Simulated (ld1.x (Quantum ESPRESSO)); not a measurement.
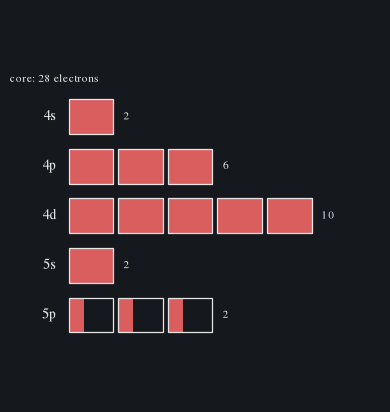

The valence shells of the reference configuration: a box for each of the 2l + 1 orbitals, shaded by the share of the shell that is filled, with the electron count at the right.

## Sn: pseudopotential generation (part 1 of 2)

- system: tin (Sn, Z = 50), core [Ar] 3d10, reference valence 4s2 4p6 4d10 5s2 5p2, valence charge 22.
- method: TM semilocal potential, PBEsol, scalar-relativistic, made with ld1.x (Quantum ESPRESSO) 7.5

Input:
```
 &input
   title='Sn', zed=50., rel=1, dft='PBESOL', iswitch=3,
   config='[Kr] 4d10 5s2 5p2',
   nld=3, rlderiv=1.35, eminld=-12.0, emaxld=5.0, deld=0.04
 /
 &inputp
   pseudotype=1, tm=.true., lloc=2,
   nlcc=.true., rcore=0.45,
   file_pseudopw='Sn.pp', file_wfcaegen='ae.wfc', file_wfcncgen='nc.wfc'
 /
3
4S  1  0   2.00   0.00  0.95  0.95  0.0
4P  2  1   6.00   0.00  1.25  1.25  0.0
4D  3  2  10.00   0.00  1.25  1.25  0.0
 &test
   configts(1)='4s2 4p6 4d10 5s2 5p2'
 /
```

Input of the test run:
```
 &input
   title='Sn', zed=50., rel=1, dft='PBESOL', iswitch=2,
   config='[Kr] 4d10 5s2 5p2'
 /
 &test
   file_pseudo='Sn.pp', nconf=8,
   configts(1)='4s2 4p6 4d10 5s2 5p2',
   configts(2)='4s2 4p6 4d10 5s2 5p1',
   configts(3)='4s2 4p6 4d10 5s2 5p0',
   configts(4)='4s2 4p6 4d10 5s1 5p0',
   configts(5)='4s2 4p6 4d10 5s0 5p4',
   configts(6)='4s2 4p6 4d10 5s2 5p1.5',
   configts(7)='4s2 4p6 4d9 5s2 5p3',
   configts(8)='4s2 4p6 4d9 5s2 5p2'
 /
```

Hardware: 1 CPU thread, shared host.

Launched with:
```bash
ld1.x < Sn.in > Sn.out
```

Log:
```
     Program LD1 v.7.5
     --------------------------- All-electron run ----------------------------

     Sn
     scalar relativistic calculation

     atomic number is 50.00
     dft =PBESOL   lsd =0 sic =0 latt =0  beta=0.20 tr2=1.0E-14
     Exchange-correlation= PBESOL
                           (   1   4  10   8   0   0   0)
     mesh =1243 r(mesh) = 100.78374 a.u. xmin = -7.00 dx = 0.01250
     1 Ry =  13.60569312 eV, c = 137.03599908

     n l     nl                  e(Ry)          e(Ha)          e(eV)
     1 0     1S 1( 2.00)     -2131.3869     -1065.6934    -28998.9959
     2 0     2S 1( 2.00)      -321.7812      -160.8906     -4378.0568
     2 1     2P 1( 6.00)      -288.9123      -144.4562     -3930.8524
     3 0     3S 1( 2.00)       -62.0766       -31.0383      -844.5950
     3 1     3P 1( 6.00)       -51.3374       -25.6687      -698.4806
     4 0     4S 1( 2.00)        -9.8300        -4.9150      -133.7441
     4 1     4P 1( 6.00)        -6.5828        -3.2914       -89.5638
     3 2     3D 1(10.00)       -34.7934       -17.3967      -473.3884
     4 2     4D 1(10.00)        -1.8957        -0.9478       -25.7922
     5 0     5S 1( 2.00)        -0.7787        -0.3894       -10.5950
     5 1     5P 1( 2.00)        -0.2726        -0.1363        -3.7085

     final scf error:  4.6E-15 reached in  32 iterations

     Etot =  -12348.908598 Ry,   -6174.454299 Ha, -168015.460795 eV

     Ekin =   12892.427417 Ry,    6446.213708 Ha,  175410.411044 eV
     Encl =  -29868.088921 Ry,  -14934.044460 Ha, -406376.052026 eV
     Eh   =    4950.728466 Ry,    2475.364233 Ha,   67358.092245 eV
     Exc  =    -323.975561 Ry,    -161.987780 Ha,   -4407.912059 eV

     normalization and overlap integrals

     s(1S/1S) =  1.000000  <r> =   0.0291  <r2> =    0.0011  r(max) =   0.0188
     s(2S/2S) =  1.000000  <r> =   0.1256  <r2> =    0.0186  r(max) =   0.1068
     s(2P/2P) =  1.000000  <r> =   0.1096  <r2> =    0.0147  r(max) =   0.0853
     s(3S/3S) =  1.000000  <r> =   0.3396  <r2> =    0.1318  r(max) =   0.3090
     s(3P/3P) =  1.000000  <r> =   0.3379  <r2> =    0.1325  r(max) =   0.3013
     s(4S/4S) =  1.000000  <r> =   0.8185  <r2> =    0.7584  r(max) =   0.7412
     s(4P/4P) =  1.000000  <r> =   0.8860  <r2> =    0.8974  r(max) =   0.7890
     s(3D/3D) =  1.000000  <r> =   0.3147  <r2> =    0.1176  r(max) =   0.2498
     s(4D/4D) =  1.000000  <r> =   1.1000  <r2> =    1.4412  r(max) =   0.8829
     s(5S/5S) =  1.000000  <r> =   2.3928  <r2> =    6.5456  r(max) =   2.0147
     s(5P/5P) =  1.000000  <r> =   3.2290  <r2> =   12.2211  r(max) =   2.5548

     ------------------------ End of All-electron run ------------------------

     --------------------- Generating NC pseudopotential ---------------------

      Generating local pot.: lloc=2, matching radius rcloc =   1.2500

      Computing core charge for nlcc:

       r > 0.46 : true rho core
       r < 0.46 : rho core = a sin(br)/r    a= 114.09  b=   5.73

      Integrated core pseudo-charge :  16.34

      Wfc   4S  rcut= 0.940  Using Troullier-Martins method

      Wfc   4P  rcut= 1.237  Using Troullier-Martins method

     ------------------- End of pseudopotential generation -------------------

     --------------------------- All-electron run ----------------------------

     Sn
     scalar relativistic calculation

     atomic number is 50.00
     dft =PBESOL   lsd =0 sic =0 latt =0  beta=0.20 tr2=1.0E-14
     Exchange-correlation= PBESOL
                           (   1   4  10   8   0   0   0)
     mesh =1243 r(mesh) = 100.78374 a.u. xmin = -7.00 dx = 0.01250
     1 Ry =  13.60569312 eV, c = 137.03599908

     n l     nl                  e(Ry)          e(Ha)          e(eV)
     1 0     1S 1( 2.00)     -2131.3869     -1065.6934    -28998.9959
     2 0     2S 1( 2.00)      -321.7812      -160.8906     -4378.0568
     2 1     2P 1( 6.00)      -288.9123      -144.4562     -3930.8524
     3 0     3S 1( 2.00)       -62.0766       -31.0383      -844.5950
     3 1     3P 1( 6.00)       -51.3374       -25.6687      -698.4806
     4 0     4S 1( 2.00)        -9.8300        -4.9150      -133.7441
     4 1     4P 1( 6.00)        -6.5828        -3.2914       -89.5638
     3 2     3D 1(10.00)       -34.7934       -17.3967      -473.3884
     4 2     4D 1(10.00)        -1.8957        -0.9478       -25.7922
     5 0     5S 1( 2.00)        -0.7787        -0.3894       -10.5950
     5 1     5P 1( 2.00)        -0.2726        -0.1363        -3.7085

     final scf error:  4.6E-15 reached in  32 iterations

     Etot =  -12348.908598 Ry,   -6174.454299 Ha, -168015.460795 eV

     Ekin =   12892.427417 Ry,    6446.213708 Ha,  175410.411044 eV
     Encl =  -29868.088921 Ry,  -14934.044460 Ha, -406376.052026 eV
     Eh   =    4950.728466 Ry,    2475.364233 Ha,   67358.092245 eV
     Exc  =    -323.975561 Ry,    -161.987780 Ha,   -4407.912059 eV

     normalization and overlap integrals

     s(1S/1S) =  1.000000  <r> =   0.0291  <r2> =    0.0011  r(max) =   0.0188
     s(2S/2S) =  1.000000  <r> =   0.1256  <r2> =    0.0186  r(max) =   0.1068
     s(2P/2P) =  1.000000  <r> =   0.1096  <r2> =    0.0147  r(max) =   0.0853
     s(3S/3S) =  1.000000  <r> =   0.3396  <r2> =    0.1318  r(max) =   0.3090
     s(3P/3P) =  1.000000  <r> =   0.3379  <r2> =    0.1325  r(max) =   0.3013
     s(4S/4S) =  1.000000  <r> =   0.8185  <r2> =    0.7584  r(max) =   0.7412
     s(4P/4P) =  1.000000  <r> =   0.8860  <r2> =    0.8974  r(max) =   0.7890
     s(3D/3D) =  1.000000  <r> =   0.3147  <r2> =    0.1176  r(max) =   0.2498
     s(4D/4D) =  1.000000  <r> =   1.1000  <r2> =    1.4412  r(max) =   0.8829
     s(5S/5S) =  1.000000  <r> =   2.3928  <r2> =    6.5456  r(max) =   2.0147
     s(5P/5P) =  1.000000  <r> =   3.2290  <r2> =   12.2211  r(max) =   2.5548

     ------------------------ End of All-electron run ------------------------

     Computing logarithmic derivative in   1.34211
     Computing logarithmic derivative in   1.34211
     Computing the partial wave expansion
     R is outside the sphere for l=    0 j= 0.00
     R is outside the sphere for l=    1 j= 0.00
       no projector for channel:   2

     ---------------------- Testing the pseudopotential ----------------------

     Sn
     scalar relativistic calculation

     atomic number is 50.00   valence charge is 22.00
     dft =PBESOL   lsd =0 sic =0 latt =0  beta=0.20 tr2=1.0E-14
     mesh =1243 r(mesh) = 100.78374 xmin = -7.00 dx = 0.01250

     n l     nl             e AE (Ry)        e PS (Ry)    De AE-PS (Ry)
     1 0     4S   1( 2.00)       -9.83001       -9.83019        0.00018
     2 1     4P   1( 6.00)       -6.58282       -6.58285        0.00003
     3 2     4D   1(10.00)       -1.89569       -1.89571        0.00002
     2 0     5S   1( 2.00)       -0.77871       -0.80001        0.02130  !
     3 1     5P   1( 2.00)       -0.27257       -0.28606        0.01349  !

     eps = 3.4E-15  iter = 19

     Etot =  -12348.908598 Ry,   -6174.454299 Ha, -168015.460795 eV
     Etotps =  -484.295847 Ry,    -242.147923 Ha,   -6589.180671 eV

     Ekin =     158.531744 Ry,      79.265872 Ha,    2156.934254 eV
     Encl =    -927.664442 Ry,    -463.832221 Ha,  -12621.517719 eV
     Ehrt =     359.318547 Ry,     179.659274 Ha,    4888.777888 eV
     Ecxc =     -95.304672 Ry,     -47.652336 Ha,   -1296.686126 eV
     (Ecc =     -53.967950 Ry,     -26.983975 Ha,    -734.271373 eV)
     Epseu=      20.822977 Ry,      10.411488 Ha,     283.311032 eV

     ---------------------- End of pseudopotential test ----------------------
```

Output of the test run (extracts):
```
     ---------------------- Testing the pseudopotential ----------------------

     Sn
     scalar relativistic calculation

     atomic number is 50.00   valence charge is 22.00
     dft =PBESOL   lsd =0 sic =0 latt =0  beta=0.20 tr2=1.0E-14
     mesh =1243 r(mesh) = 100.78374 xmin = -7.00 dx = 0.01250

     n l     nl             e AE (Ry)        e PS (Ry)    De AE-PS (Ry)
     1 0     4S   1( 2.00)       -9.83001       -9.83019        0.00018
     2 1     4P   1( 6.00)       -6.58282       -6.58285        0.00003
     3 2     4D   1(10.00)       -1.89569       -1.89571        0.00002
     2 0     5S   1( 2.00)       -0.77871       -0.80001        0.02130  !
     3 1     5P   1( 2.00)       -0.27257       -0.28606        0.01349  !

     eps = 5.9E-16  iter = 25

     Etot =  -12348.908598 Ry,   -6174.454299 Ha, -168015.460795 eV
     Etotps =  -484.295849 Ry,    -242.147924 Ha,   -6589.180701 eV

     Ekin =     158.531742 Ry,      79.265871 Ha,    2156.934231 eV
     Encl =    -927.664444 Ry,    -463.832222 Ha,  -12621.517744 eV
     Ehrt =     359.318549 Ry,     179.659274 Ha,    4888.777908 eV
     Ecxc =     -95.304673 Ry,     -47.652336 Ha,   -1296.686128 eV
     (Ecc =     -53.967950 Ry,     -26.983975 Ha,    -734.271373 eV)
     Epseu=      20.822977 Ry,      10.411488 Ha,     283.311032 eV

     ---------------------- End of pseudopotential test ----------------------

     ---------------------- Testing the pseudopotential ----------------------

     Sn
     scalar relativistic calculation

     atomic number is 50.00   valence charge is 22.00
     dft =PBESOL   lsd =0 sic =0 latt =0  beta=0.20 tr2=1.0E-14
     mesh =1243 r(mesh) = 100.78374 xmin = -7.00 dx = 0.01250

     n l     nl             e AE (Ry)        e PS (Ry)    De AE-PS (Ry)
     1 0     4S   1( 2.00)      -10.41914      -10.44431        0.02517  !
     2 1     4P   1( 6.00)       -7.17195       -7.19666        0.02472  !
     3 2     4D   1(10.00)       -2.48306       -2.50677        0.02371  !
     2 0     5S   1( 2.00)       -1.31446       -1.36320        0.04874  !
     3 1     5P   1( 1.00)       -0.75583       -0.80233        0.04649  !

     eps = 8.4E-15  iter = 22

     Etot =  -12348.401615 Ry,   -6174.200807 Ha, -168008.562931 eV
     Etotps =  -483.759429 Ry,    -241.879714 Ha,   -6581.882333 eV
     dEtot_ae =       0.506984 Ry
     dEtot_ps =       0.536420 Ry,   Delta E=      -0.029437 Ry

     Ekin =     158.056001 Ry,      79.028001 Ha,    2150.461450 eV
     Encl =    -914.212047 Ry,    -457.106023 Ha,  -12438.488560 eV
     Ehrt =     346.321812 Ry,     173.160906 Ha,    4711.948292 eV
     Ecxc =     -94.756957 Ry,     -47.378479 Ha,   -1289.234084 eV
     (Ecc =     -53.967950 Ry,     -26.983975 Ha,    -734.271373 eV)
     Epseu=      20.831763 Ry,      10.415881 Ha,     283.430569 eV

     ---------------------- End of pseudopotential test ----------------------

     ---------------------- Testing the pseudopotential ----------------------

     Sn
     scalar relativistic calculation

     atomic number is 50.00   valence charge is 22.00
     dft =PBESOL   lsd =0 sic =0 latt =0  beta=0.20 tr2=1.0E-14
     mesh =1243 r(mesh) = 100.78374 xmin = -7.00 dx = 0.01250

     n l     nl             e AE (Ry)        e PS (Ry)    De AE-PS (Ry)
     1 0     4S   1( 2.00)      -11.11619      -11.16608        0.04990  !
     2 1     4P   1( 6.00)       -7.86875       -7.91766        0.04892  !
     3 2     4D   1(10.00)       -3.17543       -3.22207        0.04664  !
     2 0     5S   1( 2.00)       -1.92269       -2.00590        0.08320  !
     3 1     5P   1( 0.00)       -1.30750       -1.39649        0.08900  !

     eps = 5.7E-15  iter = 12

     Etot =  -12347.374720 Ry,   -6173.687360 Ha, -167994.591314 eV
     Etotps =  -482.665466 Ry,    -241.332733 Ha,   -6566.998205 eV
     dEtot_ae =       1.533879 Ry
     dEtot_ps =       1.630383 Ry,   Delta E=      -0.096505 Ry

     Ekin =     157.215381 Ry,      78.607691 Ha,    2139.024230 eV
     Encl =    -898.368661 Ry,    -449.184331 Ha,  -12222.928318 eV
     Ehrt =     331.732263 Ry,     165.866132 Ha,    4513.447374 eV
     Ecxc =     -94.096855 Ry,     -47.048427 Ha,   -1280.252930 eV
     (Ecc =     -53.967950 Ry,     -26.983975 Ha,    -734.271373 eV)
     Epseu=      20.852406 Ry,      10.426203 Ha,     283.711439 eV

     ---------------------- End of pseudopotential test ----------------------

     ---------------------- Testing the pseudopotential ----------------------

     Sn
     scalar relativistic calculation

     atomic number is 50.00   valence charge is 22.00
     dft =PBESOL   lsd =0 sic =0 latt =0  beta=0.20 tr2=1.0E-14
     mesh =1243 r(mesh) = 100.78374 xmin = -7.00 dx = 0.01250

     n l     nl             e AE (Ry)        e PS (Ry)    De AE-PS (Ry)
     1 0     4S   1( 2.00)      -12.00210      -12.07038        0.06828  !
     2 1     4P   1( 6.00)       -8.75323       -8.81990        0.06667  !
     3 2     4D   1(10.00)       -4.04674       -4.11056        0.06382  !
     2 0     5S   1( 1.00)       -2.64305       -2.76336        0.12032  !
     3 1     5P   1( 0.00)       -1.96311       -2.09576        0.13265  !

     eps = 2.4E-15  iter = 14

     Etot =  -12345.095215 Ry,   -6172.547608 Ha, -167963.577076 eV
     Etotps =  -480.284444 Ry,    -240.142222 Ha,   -6534.602754 eV
     dEtot_ae =       3.813383 Ry
     dEtot_ps =       4.011405 Ry,   Delta E=      -0.198022 Ry

     Ekin =     156.194509 Ry,      78.097254 Ha,    2125.134553 eV
     Encl =    -878.490296 Ry,    -439.245148 Ha,  -11952.469383 eV
     Ehrt =     314.359625 Ry,     157.179812 Ha,    4277.080582 eV
     Ecxc =     -93.245066 Ry,     -46.622533 Ha,   -1268.663749 eV
     (Ecc =     -53.967950 Ry,     -26.983975 Ha,    -734.271373 eV)
     Epseu=      20.896785 Ry,      10.448393 Ha,     284.315244 eV

     ---------------------- End of pseudopotential test ----------------------

     ---------------------- Testing the pseudopotential ----------------------

     Sn
     scalar relativistic calculation

     atomic number is 50.00   valence charge is 22.00
     dft =PBESOL   lsd =0 sic =0 latt =0  beta=0.20 tr2=1.0E-14
     mesh =1243 r(mesh) = 100.78374 xmin = -7.00 dx = 0.01250

     n l     nl             e AE (Ry)        e PS (Ry)    De AE-PS (Ry)
     1 0     4S   1( 2.00)      -10.05072      -10.03862       -0.01209  !
     2 1     4P   1( 6.00)       -6.80261       -6.79036       -0.01225  !
     3 2     4D   1(10.00)       -2.10601       -2.09459       -0.01142  !
     2 0     5S   1( 0.00)       -0.90030       -0.91698        0.01668  !
     3 1     5P   1( 4.00)       -0.36025       -0.36712        0.00686  !

     eps = 5.7E-15  iter = 21

     Etot =  -12347.861455 Ry,   -6173.930728 Ha, -168001.213682 eV
     Etotps =  -483.230786 Ry,    -241.615393 Ha,   -6574.689776 eV
     dEtot_ae =       1.047143 Ry
     dEtot_ps =       1.065063 Ry,   Delta E=      -0.017920 Ry

     Ekin =     158.883962 Ry,      79.441981 Ha,    2161.726427 eV
     Encl =    -923.120978 Ry,    -461.560489 Ha,  -12559.700739 eV
     Ehrt =     355.244406 Ry,     177.622203 Ha,    4833.346370 eV
     Ecxc =     -95.074051 Ry,     -47.537026 Ha,   -1293.548365 eV
     (Ecc =     -53.967950 Ry,     -26.983975 Ha,    -734.271373 eV)
     Epseu=      20.835876 Ry,      10.417938 Ha,     283.486531 eV

     ---------------------- End of pseudopotential test ----------------------

     ---------------------- Testing the pseudopotential ----------------------

     Sn
     scalar relativistic calculation

     atomic number is 50.00   valence charge is 22.00
     dft =PBESOL   lsd =0 sic =0 latt =0  beta=0.20 tr2=1.0E-14
     mesh =1243 r(mesh) = 100.78374 xmin = -7.00 dx = 0.01250

     n l     nl             e AE (Ry)        e PS (Ry)    De AE-PS (Ry)
     1 0     4S   1( 2.00)      -10.10873      -10.12143        0.01270  !
     2 1     4P   1( 6.00)       -6.86156       -6.87399        0.01243  !
     3 2     4D   1(10.00)       -2.17383       -2.18581        0.01198  !
     2 0     5S   1( 2.00)       -1.03521       -1.06954        0.03433  !
     3 1     5P   1( 1.50)       -0.50357       -0.53254        0.02898  !

     eps = 3.7E-15  iter = 24

     Etot =  -12348.715617 Ry,   -6174.357808 Ha, -168012.835147 eV
     Etotps =  -484.092285 Ry,    -242.046143 Ha,   -6586.411074 eV
     dEtot_ae =       0.192982 Ry
     dEtot_ps =       0.203564 Ry,   Delta E=      -0.010582 Ry

     Ekin =     158.338236 Ry,      79.169118 Ha,    2154.301454 eV
     Encl =    -921.287791 Ry,    -460.643895 Ha,  -12534.758960 eV
     Ehrt =     353.079516 Ry,     176.539758 Ha,    4803.891538 eV
     Ecxc =     -95.048351 Ry,     -47.524176 Ha,   -1293.198696 eV
     (Ecc =     -53.967950 Ry,     -26.983975 Ha,    -734.271373 eV)
     Epseu=      20.826105 Ry,      10.413052 Ha,     283.353591 eV

     ---------------------- End of pseudopotential test ----------------------

     ---------------------- Testing the pseudopotential ----------------------

     Sn
     scalar relativistic calculation

     atomic number is 50.00   valence charge is 22.00
     dft =PBESOL   lsd =0 sic =0 latt =0  beta=0.20 tr2=1.0E-14
     mesh =1243 r(mesh) = 100.78374 xmin = -7.00 dx = 0.01250

     n l     nl             e AE (Ry)        e PS (Ry)    De AE-PS (Ry)
     1 0     4S   1( 2.00)      -10.33509      -10.31489       -0.02020  !
     2 1     4P   1( 6.00)       -7.06749       -7.04906       -0.01843  !
     3 2     4D   1( 9.00)       -2.31787       -2.30216       -0.01572  !
     2 0     5S   1( 2.00)       -0.92076       -0.93566        0.01490  !
     3 1     5P   1( 3.00)       -0.35327       -0.36257        0.00930  !

     eps = 4.8E-15  iter = 24

     Etot =  -12347.115254 Ry,   -6173.557627 Ha, -167991.061098 eV
     Etotps =  -482.520927 Ry,    -241.260463 Ha,   -6565.031657 eV
     dEtot_ae =       1.793345 Ry
     dEtot_ps =       1.774922 Ry,   Delta E=       0.018423 Ry

     Ekin =     155.902064 Ry,      77.951032 Ha,    2121.155641 eV
     Encl =    -915.864740 Ry,    -457.932370 Ha,  -12460.974595 eV
     Ehrt =     350.949904 Ry,     175.474952 Ha,    4774.916693 eV
     Ecxc =     -94.653300 Ry,     -47.326650 Ha,   -1287.823756 eV
     (Ecc =     -53.967950 Ry,     -26.983975 Ha,    -734.271373 eV)
     Epseu=      21.145145 Ry,      10.572573 Ha,     287.694360 eV

     ---------------------- End of pseudopotential test ----------------------

     ---------------------- Testing the pseudopotential ----------------------

     Sn
     scalar relativistic calculation

     atomic number is 50.00   valence charge is 22.00
     dft =PBESOL   lsd =0 sic =0 latt =0  beta=0.20 tr2=1.0E-14
     mesh =1243 r(mesh) = 100.78374 xmin = -7.00 dx = 0.01250

     n l     nl             e AE (Ry)        e PS (Ry)    De AE-PS (Ry)
     1 0     4S   1( 2.00)      -10.95268      -10.95364        0.00096
     2 1     4P   1( 6.00)       -7.68484       -7.68730        0.00245
     3 2     4D   1( 9.00)       -2.93310       -2.93728        0.00419
     2 0     5S   1( 2.00)       -1.48629       -1.52323        0.03693  !
     3 1     5P   1( 2.00)       -0.87285       -0.90815        0.03530  !

     eps = 5.8E-15  iter = 21

     Etot =  -12346.508802 Ry,   -6173.254401 Ha, -167982.809897 eV
     Etotps =  -481.892548 Ry,    -240.946274 Ha,   -6556.482124 eV
     dEtot_ae =       2.399797 Ry
     dEtot_ps =       2.403301 Ry,   Delta E=      -0.003504 Ry

     Ekin =     155.369328 Ry,      77.684664 Ha,    2113.907396 eV
     Encl =    -901.857279 Ry,    -450.928639 Ha,  -12270.393375 eV
     Ehrt =     337.496587 Ry,     168.748294 Ha,    4591.874996 eV
     Ecxc =     -94.059602 Ry,     -47.029801 Ha,   -1279.746086 eV
     (Ecc =     -53.967950 Ry,     -26.983975 Ha,    -734.271373 eV)
     Epseu=      21.158418 Ry,      10.579209 Ha,     287.874945 eV

     ---------------------- End of pseudopotential test ----------------------
```

(Continued in part 2.) Outcome of the run: generated; the pseudo-atom misses its reference levels by up to 0.29 eV (5s, which has no pseudo-wave of its own).

Timing: the run behind this took 2.7 s of wall time on one thread (processor not recorded).
